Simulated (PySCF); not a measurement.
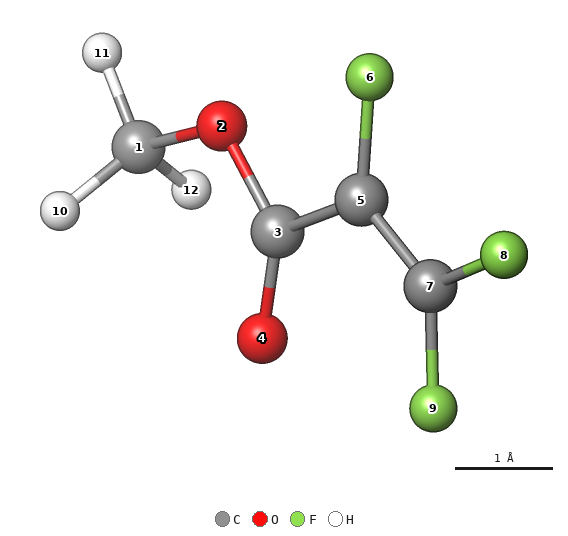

**Figure 1.** The structure (ball-and-stick view, seen at a tilt; atoms are numbered from 1 in the order of the input).

Run report: C₄H₃F₃O₂, NMR shielding calculation

- system: C₄H₃F₃O₂
- method: GIAO KT3/pcSseg-2 NMR shielding, non-relativistic, gas phase (PySCF 2.14.0)

The geometry comes from this level: PBE0-D3(BJ)/def2-TZVP. Figures and captions count atoms from 1; the log counts them from 0 in places.

**Log**
```
coarse grid: 11640 points
cycle   1  E = -612.0359980343  dE =  1.746e+00  |g| = 1.415e+00  |ddm| = 2.745e+00
cycle   2  E = -608.6916945501  dE =  3.344e+00  |g| = 3.627e+00  |ddm| = 3.158e+00
cycle   3  E = -612.0930951341  dE = -3.401e+00  |g| = 1.071e+00  |ddm| = 2.821e+00
cycle   4  E = -612.3638040229  dE = -2.707e-01  |g| = 2.078e-01  |ddm| = 9.277e-01
cycle   5  E = -612.3604084172  dE =  3.396e-03  |g| = 2.319e-01  |ddm| = 2.749e-01
cycle   6  E = -612.3720043009  dE = -1.160e-02  |g| = 5.878e-02  |ddm| = 1.909e-01
cycle   7  E = -612.3727166043  dE = -7.123e-04  |g| = 2.341e-02  |ddm| = 5.757e-02
cycle   8  E = -612.3728077789  dE = -9.117e-05  |g| = 1.085e-02  |ddm| = 2.404e-02
cycle   9  E = -612.3728319240  dE = -2.415e-05  |g| = 2.669e-03  |ddm| = 9.247e-03
cycle  10  E = -612.3728330583  dE = -1.134e-06  |g| = 1.392e-03  |ddm| = 2.349e-03
final grid: 118176 points
cycle  11  E = -612.3781908446  dE = -5.215e-04  |g| = 3.971e-02  |ddm| = 1.633e-01
cycle  12  E = -612.3775362581  dE =  6.546e-04  |g| = 7.438e-02  |ddm| = 5.953e-02
cycle  13  E = -612.3784138530  dE = -8.776e-04  |g| = 5.427e-03  |ddm| = 4.195e-02
cycle  14  E = -612.3784206437  dE = -6.791e-06  |g| = 2.211e-03  |ddm| = 5.555e-03
cycle  15  E = -612.3784216578  dE = -1.014e-06  |g| = 7.520e-04  |ddm| = 1.922e-03
cycle  16  E = -612.3784217410  dE = -8.321e-08  |g| = 3.606e-04  |ddm| = 6.409e-04
cycle  17  E = -612.3784217621  dE = -2.106e-08  |g| = 1.230e-04  |ddm| = 2.655e-04
cycle  18  E = -612.3784217652  dE = -3.158e-09  |g| = 3.078e-05  |ddm| = 8.762e-05
cycle  19  E = -612.3784217654  dE = -1.446e-10  |g| = 8.529e-06  |ddm| = 2.388e-05
```

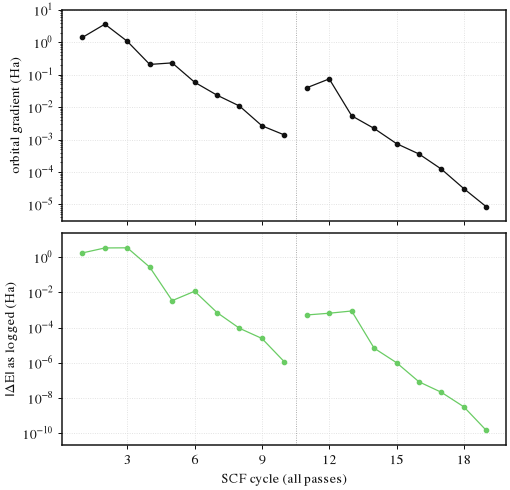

**Figure 2.** Convergence of the self-consistent field: orbital gradient and size of the energy change against the SCF cycle. The dotted line marks the change from a coarse to the final integration grid. The first 10 cycles use a coarse grid, the final grid takes over at cycle 11, and the field converges after 19 cycles in all.

```
converged SCF energy = -612.3784217654

GIAO shielding tensors (ppm)
atom      isotropic    diamagn.    paramagn.     s11        s22        s33       span
  0 C      128.644     238.207    -109.563     96.583    114.139    175.209     78.626
  1 O      137.630     392.386    -254.756    -31.871    211.322    233.440    265.310
  2 C       24.867     256.438    -231.571    -60.798     65.649     69.749    130.547
  3 O      -46.699     398.015    -444.715   -269.515   -178.176    307.593    577.108
  4 C       58.590     253.478    -194.888     24.721     62.106     88.943     64.222
  5 F      354.802     468.799    -113.997    305.463    375.296    383.646     78.182
  6 C       18.759     253.912    -235.153    -32.966     34.060     55.184     88.150
  7 F      243.813     462.843    -219.030    206.608    248.799    276.033     69.426
  8 F      254.228     469.368    -215.139    233.563    261.657    267.465     33.902
  9 H       27.787      29.107      -1.320     24.424     25.675     33.263      8.840
 10 H       27.978      27.936       0.042     24.707     26.602     32.625      7.918
 11 H       27.765      29.165      -1.400     24.411     25.677     33.208      8.797
```

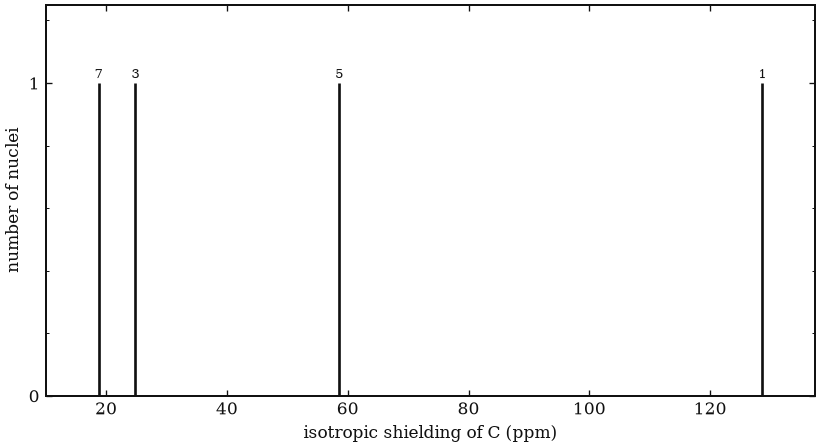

**Figure 3.** Isotropic shieldings of the carbon nuclei in this fixed geometry, labelled by atom number; shielding grows to the right, so chemical shift grows to the left. The least shielded is C7 (18.8 ppm), the most shielded C1 (128.6 ppm).

This output came from the following input.

**Input file**
```
{"job": {"kind": "nmr", "xc": "KT3", "basis": "pcSseg-2", "pop": false}, "charge": 0, "multiplicity": 1}
C     -2.241326     0.298452    -0.345500
O     -0.864077     0.204009    -0.701572
C     -0.038286    -0.025622     0.316837
O     -0.371682    -0.149582     1.465389
C      1.353390    -0.109384    -0.154506
F      1.590629     0.051817    -1.456510
C      2.398790    -0.339665     0.642967
F      3.620650    -0.410893     0.194481
F      2.342853    -0.517449     1.924271
H     -2.399398     1.123029     0.350400
H     -2.773061     0.475505    -1.276814
H     -2.579104    -0.627749     0.120491
```

The first line tells a small driver script what to run in PySCF; the rest is the geometry in Å.

Launched with:
```bash
OMP_NUM_THREADS=1 python <driver script> task.json out
```

**Results in brief**

```tsv
quantity	value
outcome	converged
total energy	−612.378422 hartree
HOMO	−6.63 eV
LUMO	−2.25 eV
dipole moment	1.36 D
isotropic shielding, C	18.8 to 128.6 ppm
isotropic shielding, O	−46.7 to 137.6 ppm
isotropic shielding, F	243.8 to 354.8 ppm
isotropic shielding, H	27.8 to 28.0 ppm
hardware	1 CPU thread, shared host
wall time	82 s
peak memory	1.3 GiB
```

Hardware used: one thread of Arm Neoverse V2. The machine was shared with other jobs.
